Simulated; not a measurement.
Single-point calculation, with input and output: LuSb

- system: LuSb (2 atoms in the cell)
- method: DFT PBEsol, scalar-relativistic, plane waves, PAW, no spin polarisation

The structure was built on a prototype by a generator; it need not be a known phase. It belongs to a series of runs on one base structure; here: formal polarisation by the Berry phase.

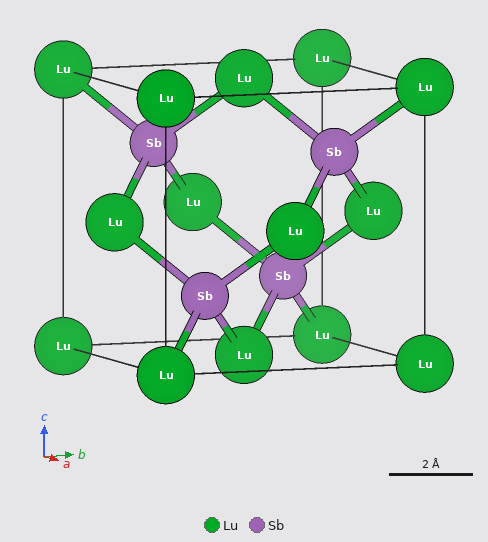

Figure 1. The structure (ball-and-stick view of the cell 4 times as large as that of the calculation, set on its symmetry axes, seen slightly off an axis). An atom can appear more than once, as a periodic image. Near neighbours in the periodic cell (some may lie outside the picture): Lu has 4 Sb at 2.92 Å; Sb has 4 Lu at 2.92 Å.

The input
```yaml
crystal:
  lattice:
    - [0.0, 3.3725699858, 3.3725699858]
    - [3.3725699858, 0.0, 3.3725699858]
    - [3.3725699858, 3.3725699858, 0.0]
  atoms:
    - { symbol: Lu, position: [0.0, 0.0, 0.0] }
    - { symbol: Sb, position: [0.25, 0.25, 0.25] }
basis:
  ecutwfc: 420
  ecutrho_ratio: 4
kpoints:
  mp_grid: { grid: [10, 10, 10] }
hamiltonian:
  xc: pbesol
scf:
  occupations: { method: fixed }
  convergence: { dr2_threshold: 1.0e-11 }
output:
  forces: true
  stress: true
  eigenvalues: true
  polarization: {}
```

Run as:
```bash
dft run input.yaml --threads 4 --pin off --max-ram 9216MiB --backend cpu --events-out ev --progress --plain --runs-dir out
```

Output
```
Engine: dft, aarch64-unknown-linux-gnu
Pseudopotentials: kind: paw
Pseudopotential: Lu, paw, valence charge 25, recommended cutoff 420 eV (normal), Lu.paw
Pseudopotential: Sb, paw, valence charge 15, recommended cutoff 420 eV (normal), Sb.paw
Functional definition: PBEsol
  exchange = pbesol_x
  correlation = pbesol_c
Crystal: 2 atoms, lattice volume = 76.721 Å³
Basis set: ecut = 420 eV, 1459 PW (Γ), exchange–correlation on 64×64×64 points (8 copies of the dense FFT grid, shifted against one another)
Bands: 24, of which v1, the nominal top of the filled ones, is band 20 counted from 1 (19 counted from 0)
Symmetry: 24 space group operations
Space group: F-43m (ITA 216), of the structure as read, at distance tolerance 4.2e-5 Å
k-points: 47 of 1000 (time reversal used)
Non-local potential: Lu, projectors of the file, l = 0: 3, l = 1: 2, l = 2: 2, l = 3: 3
Non-local potential: Sb, projectors of the file, l = 0: 2, l = 1: 2, l = 2: 2, l = 3: 2
PAW form: soft (Blöchl's): semilocal exchange-correlation on the pseudo side does not see the compensation charge
PAW frozen core: Lu, regenerated for the run's functional, and the local potential with it (the file was generated under x = pbe(κ = 0.804, μ = 0.2195149727645171), c = pbe(β = 0.06672455060314922))
PAW frozen core: Sb, regenerated for the run's functional, and the local potential with it (the file was generated under x = pbe(κ = 0.804, μ = 0.2195149727645171), c = pbe(β = 0.06672455060314922))
PAW one-centre angular grid: Lu, 590 points (default); XC on 64 Gauss nodes
PAW one-centre angular grid: Sb, 590 points (default); XC on 64 Gauss nodes
Initial density: superposition of atomic densities (neutral atoms: chi_scale 0, normalization atom), corrected by the library's trained network
Initial wavefunctions: pseudopotential atomic-orbital guess
Functional: x = pbesol(κ = 0.804, μ = 0.12345679012345678), c = pbesol(β = 0.046)
SCF iter   1: F=—  HF=-21020.427278 eV  |F-HF|=—  |Δ(HF+E_count)|=         —  Δρ=3.25e-3  dr2=9.20e-3  ethr=1.77e-3  ⟨swp⟩=5.2  Hψ=4751  notcnv=0  defer=63
preconditioner: auto → none  [insulator: Δε(μ)=1.429 eV  Ē_g=16.748 eV  n_scr=14 (ndim 8)  ℏωp=26.1 eV  f_vac=0.164  ε∞_Penn≈3.4]
SCF iter   2: F=—  HF=-21020.425145 eV  |F-HF|=—  |Δ(HF+E_count)|=   2.13e-3  Δρ=1.38e-3  dr2=1.14e-3  ethr=2.30e-5  ⟨swp⟩=4.3  Hψ=3252  notcnv=0  defer=92
SCF iter   3: F=—  HF=-21020.425339 eV  |F-HF|=—  |Δ(HF+E_count)|=   1.94e-4  Δρ=7.25e-4  dr2=3.70e-4  ethr=2.86e-6  ⟨swp⟩=3.0  Hψ=2644  notcnv=0  defer=92
SCF iter   4: F=—  HF=-21020.425207 eV  |F-HF|=—  |Δ(HF+E_count)|=   1.32e-4  Δρ=2.67e-4  dr2=4.23e-5  ethr=9.24e-7  ⟨swp⟩=3.0  Hψ=2814  notcnv=0  defer=91
SCF iter   5: F=—  HF=-21020.425228 eV  |F-HF|=—  |Δ(HF+E_count)|=   2.08e-5  Δρ=5.66e-5  dr2=4.90e-6  ethr=1.06e-7  ⟨swp⟩=2.1  Hψ=1861  notcnv=0  defer=68
SCF iter   6: F=—  HF=-21020.425227 eV  |F-HF|=—  |Δ(HF+E_count)|=   1.38e-6  Δρ=1.21e-5  dr2=8.72e-8  ethr=1.22e-8  ⟨swp⟩=2.6  Hψ=2152  notcnv=0  defer=31
SCF iter   7: F=—  HF=-21020.425227 eV  |F-HF|=—  |Δ(HF+E_count)|=   6.57e-8  Δρ=4.11e-6  dr2=7.37e-9  ethr=2.18e-10  ⟨swp⟩=3.4  Hψ=2795  notcnv=0  defer=24
SCF iter   8: F=—  HF=-21020.425227 eV  |F-HF|=—  |Δ(HF+E_count)|=   5.70e-9  Δρ=5.23e-7  dr2=1.47e-10  ethr=1.84e-11  ⟨swp⟩=2.1  Hψ=1839  notcnv=0  defer=24
SCF iter   9: F=-21020.425227 eV  HF=-21020.425227 eV  |F-HF|=0.00e0  |Δ(HF+E_count)|=  1.96e-10  Δρ=1.24e-7  dr2=5.30e-12  ethr=1.00e-12  ⟨swp⟩=10.0  Hψ=10435  notcnv=0
SCF 1 converged in 9 iterations: F = -21020.425227 eV  dr2 = 5.30e-12
  greatest PAW one-centre occupation: 0.998 electrons in one spin orbital (limit 2), on the Lu atom at site 0 (counted from 0), in its partial waves of l = 0
NSCF: frozen V_eff on 50 k-points
SCF converged after 9 iterations
Free energy (F): -21020.425227 eV
Harris-Foulkes:  -21020.425227 eV  (|F-HF|=0.00e0)
Internal energy: -21020.425227 eV  (E = F + TS)
E sigma→0 (E₀):  -21020.425227 eV
Fermi energy:    6.873329 eV
--- Per-component energies (eV) ---
  E_band       = -344.952564
  E_kinetic    = 625.381119
  E_local      = -9950.333673  (includes V_loc(G=0)·N_el)
  E_nonlocal   = 948.647707
  E_hartree    = 4266.160164
  E_xc         = -352.903608
  E_vxc        = -352.769676  (∫ρ·V_xc dr)
  E_paw        = -11757.071401  (= ΣΔE_a)
  E_vpaw       = -148.198278  (= ΣTr[D̂ρ^β])
  E_aug_tail   = 0.000032  (compensation charges beyond the density's cutoff)
  E_ewald      = -4801.829591
  E_core_change = 1.524025  (= ΣΔE_core)
  E_smearing   = -0.000000  (= −TS)
  E_closure    = 0.000000  (closes the sum)
  Σ components = -21020.425227   (vs F -21020.425227, Δ=0.00e0)
--- Forces (eV/Å), atoms counted from 1 ---
  atom   1  Lu     0.00000000    -0.00000000    -0.00000000
  atom   2  Sb    -0.00000000     0.00000000     0.00000000
  max |Σ_I F_I| component: 2.50e-16 eV/Å
--- Stress (GPa, compression-positive) ---
       -0.022319      -0.000000      -0.000000
       -0.000000      -0.022319       0.000000
       -0.000000       0.000000      -0.022319
  P = ⅓ Tr σ = -0.0223 GPa (-0.223 kbar)
--- Band table (eV; the first three rows and the last of 47) ---
  k-point 0: bands = ["-48.9049", "-19.9154", "-19.9154", "-19.9154", "-19.7438", "-19.7438", "-19.4137", "-19.4137", "-19.4137", "-1.4360", "2.3603", "2.3603", "2.3603", "2.3779", "2.3779", "2.3779", "2.3928", "6.4548", "6.4548", "6.4548", "9.6704", "10.0599", "10.0599", "13.6475"]
  k-point 1: bands = ["-48.9049", "-19.9132", "-19.9132", "-19.9063", "-19.7439", "-19.7439", "-19.4251", "-19.4161", "-19.4161", "-1.3736", "2.3604", "2.3608", "2.3608", "2.3771", "2.3771", "2.3780", "2.3933", "6.1950", "6.4812", "6.4812", "10.0037", "10.0037", "10.0544", "12.9650"]
  k-point 2: bands = ["-48.9049", "-19.9074", "-19.9074", "-19.8802", "-19.7440", "-19.7440", "-19.4575", "-19.4226", "-19.4226", "-1.2029", "2.3610", "2.3620", "2.3620", "2.3752", "2.3752", "2.3780", "2.3938", "5.6714", "6.5450", "6.5450", "9.9224", "9.9224", "10.8417", "11.8015"]
  k-point 46: bands = ["-48.9047", "-19.8692", "-19.8611", "-19.7633", "-19.7544", "-19.7452", "-19.5774", "-19.4777", "-19.4687", "-0.4163", "2.3532", "2.3655", "2.3698", "2.3715", "2.3718", "2.3742", "2.3848", "5.0450", "5.8362", "6.7284", "8.5575", "9.9497", "10.4114", "11.0607"]
--- Formal polarisation (Berry phase): one branch of a lattice of values; only differences between neighbouring runs are physical ---
  axis  mesh            electronic          ionic      p = total  spread (rad)  least overlap  resolved gap  δp at fixed H ≤   (phases in cycles; p mod 1; gap in eV; gap and δp judge the states as solved, not the mesh's step, its correction or the SCF's stop)
  b1    10×10×10       -0.50000000     3.75000000     3.25000000      0.624808         0.9391        1.4505           3.0e-5
  b2    10×10×10       -0.50000000     3.75000000     3.25000000      0.624808         0.9391        1.4505           3.0e-5
  b3    10×10×10       -0.50000000     3.75000000     3.25000000      0.624808         0.9391        1.4505           3.0e-5
  quantum along a1:   0.06216745 e/Å² =    99.603237 µC/cm²
  quantum along a2:   0.06216745 e/Å² =    99.603237 µC/cm²
  quantum along a3:   0.06216745 e/Å² =    99.603237 µC/cm²
  P = (  0.28573367,   0.28573367,   0.28573367) e/Å² = (  457.795810,   457.795810,   457.795810) µC/cm²  (mod the quanta)
```

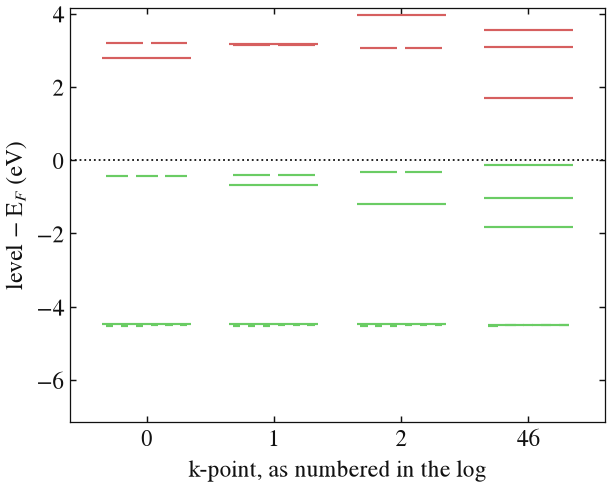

Figure 2. Kohn–Sham levels near the Fermi level (dotted) at the few k-points that the log prints; levels within 0.02 eV of each other stand side by side. Among these points the highest filled and lowest empty levels are 1.83 eV apart; the gap on the full mesh, 1.45 eV, has an edge at a point that isn't printed.

Summary

```json
{"quantity": "outcome", "value": "converged"}
{"quantity": "space group (tolerance 0.01 Å)", "value": "F-43m (216)"}
{"quantity": "electrons treated", "value": "40"}
{"quantity": "free energy", "value": "−21020.4252 eV"}
{"quantity": "Fermi energy", "value": "6.873 eV"}
{"quantity": "gap on the k-point mesh", "value": "1.45 eV"}
{"quantity": "pressure", "value": "−0.02 GPa"}
{"quantity": "largest force (length of the vector)", "value": "under 0.001 eV/Å"}
{"quantity": "hardware", "value": "4 threads of Arm Neoverse V1, 112 GiB of memory available, shared host"}
{"quantity": "wall time", "value": "13 s (CPU time 48 s)"}
{"quantity": "peak memory", "value": "0.91 GiB"}
```
